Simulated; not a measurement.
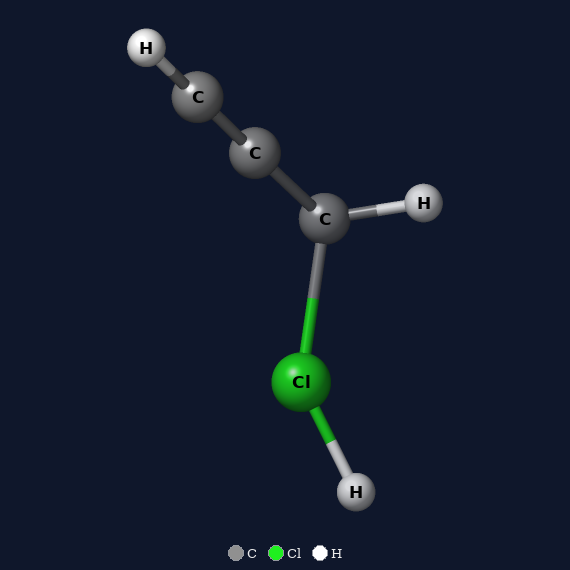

Starting geometry of the run.

The calculation was set up as follows.

```yaml
crystal:
  periodic: [false, false, false]
  atoms:
    - {symbol: C, position_ang: [-1.560510, 0.382088, -0.669054]}
    - {symbol: C, position_ang: [-0.466065, 0.166593, -0.229254]}
    - {symbol: C, position_ang: [0.857119, -0.076051, 0.292366]}
    - {symbol: Cl, position_ang: [0.958569, -1.621745, 1.189485]}
    - {symbol: H, position_ang: [-2.533558, 0.569635, -1.057760]}
    - {symbol: H, position_ang: [1.379421, -2.212351, 2.304370]}
    - {symbol: H, position_ang: [1.153944, 0.710333, 0.986476]}
basis:
  gaussian: {orbitals: def2-SVP}
hamiltonian: {xc: pbe, dispersion: d4}
relax: {f_tol: 0.03, max_steps: 250}
```

Command:

```sh
dft run in.yaml --threads 2 --pin off --events-out ev --progress --plain --max-ram 4352MiB
```

Result (its end):

```
843 factors; their error is unknown
mean field -15661.32165222 eV, -575.5429550941 hartree, gradient 2.6e-5 eV, S^2 0.000000; 1 other end points of the search recorded, 0 dependent functions left out
the calculation of the forces begins
reference -15661.32168270 eV, -575.5429562141 hartree; 19, 19 occupied and 56, 56 virtual orbitals, 843 factors
Total energy: -15661.44790931 eV, -575.5475949564 hartree
Atom 0 at    -1.572669     0.288705    -0.565119 Å, force    -0.009282    -0.000260     0.004066 eV/Å
Atom 1 at    -0.437143     0.130862    -0.108485 Å, force     0.022582     0.000234     0.008984 eV/Å
Atom 2 at     0.869145    -0.029477     0.363181 Å, force    -0.007328    -0.016930    -0.003881 eV/Å
Atom 3 at     1.330569    -1.584388     0.954254 Å, force    -0.014437     0.016822    -0.005751 eV/Å
Atom 4 at    -2.561435     0.430828    -0.976294 Å, force     0.004771    -0.001961    -0.004089 eV/Å
Atom 5 at     0.778280    -2.092349     2.237155 Å, force     0.005592     0.006035    -0.004017 eV/Å
Atom 6 at     1.382174     0.774321     0.911938 Å, force    -0.001898    -0.003940     0.004688 eV/Å
Dipole moment:     0.090658    -0.212380     0.305213 e Å
```

Time and hardware: the run behind this (7 atoms in its input) took 13 s (wall time) on 2 threads of Arm Neoverse V1. The host was shared, and the program was a development build.
